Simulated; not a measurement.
Input

```
crystal:
  periodic: [false, false, false]
  atoms:
    - {symbol: C, position_ang: [0.874888, -2.721209, -1.256028]}
    - {symbol: C, position_ang: [0.645814, -1.700890, -0.167712]}
    - {symbol: O, position_ang: [0.060105, -0.546648, -0.723066]}
    - {symbol: Si, position_ang: [-0.316980, 0.814335, 0.139215]}
    - {symbol: C, position_ang: [-1.063750, 1.982154, -1.103000]}
    - {symbol: C, position_ang: [-1.540062, 0.402190, 1.493677]}
    - {symbol: C, position_ang: [1.228230, 1.543733, 0.901287]}
    - {symbol: H, position_ang: [1.327772, -3.626711, -0.844610]}
    - {symbol: H, position_ang: [-0.070641, -2.990551, -1.731001]}
    - {symbol: H, position_ang: [1.539262, -2.317998, -2.022972]}
    - {symbol: H, position_ang: [1.600492, -1.449676, 0.315476]}
    - {symbol: H, position_ang: [-0.007574, -2.122808, 0.608721]}
    - {symbol: H, position_ang: [-1.349669, 2.926442, -0.631905]}
    - {symbol: H, position_ang: [-1.956756, 1.546542, -1.557686]}
    - {symbol: H, position_ang: [-0.353176, 2.204332, -1.902814]}
    - {symbol: H, position_ang: [-1.835208, 1.305557, 2.035103]}
    - {symbol: H, position_ang: [-1.117074, -0.292868, 2.224132]}
    - {symbol: H, position_ang: [-2.444952, -0.051645, 1.081191]}
    - {symbol: H, position_ang: [0.996056, 2.472492, 1.430277]}
    - {symbol: H, position_ang: [1.973661, 1.772043, 0.135054]}
    - {symbol: H, position_ang: [1.685161, 0.861983, 1.623761]}
basis:
  gaussian: {orbitals: def2-TZVPP}
hamiltonian: {xc: pbe0, dispersion: d4}
output: {orbitals: {seedname: orbitals}}
```

Command:

```sh
dft run in.yaml --threads 2 --pin off --events-out ev --progress --plain --max-ram 32768MiB --backend cuda --devices 0, --max-vram 18GiB
```

Geometry: PBE0-D4/def2-TZVP.

These are results of an electronic-structure code, RKS PBE0-D4/def2-TZVPP, not measurements.

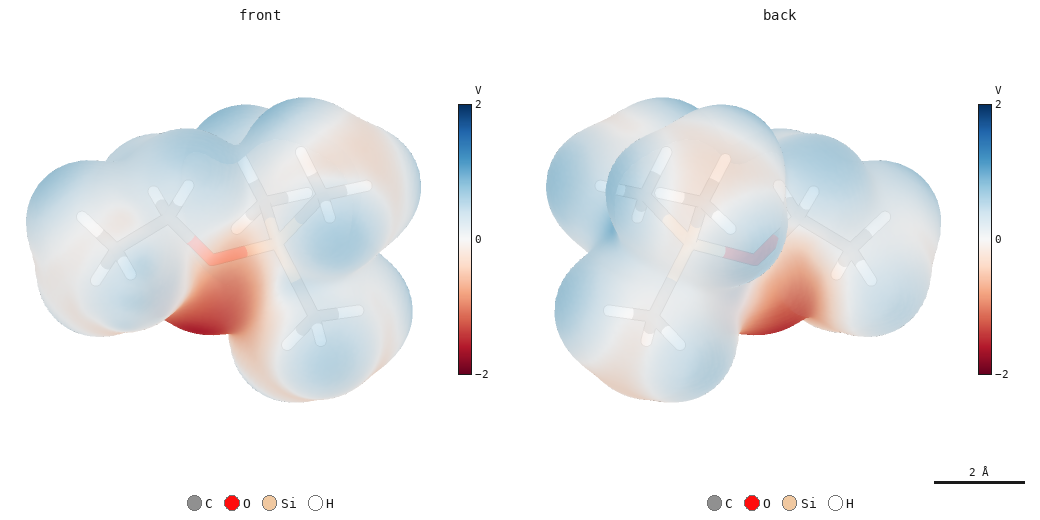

C5H14OSi (SMILES CCO[Si](C)(C)C). The electrostatic potential painted on the density surface at 0.002 e/bohr³, seen from the front and from behind; the colour scale runs from red (negative) to blue (positive).

Describe the electrostatic potential map.

Answer. The most negative region (about −1.5 V) lies over O3, the most positive (about +0.7 V) over the H and Si atoms. O3 is a likely acceptor of a hydrogen bond.

The PBE0-D4/def2-TZVPP single point behind this (21 atoms in its input) took 7 s of wall time on one NVIDIA H100 GPU, with 2 threads of AMD EPYC 7R13. The host and GPU were shared with other jobs. The program was a development build.
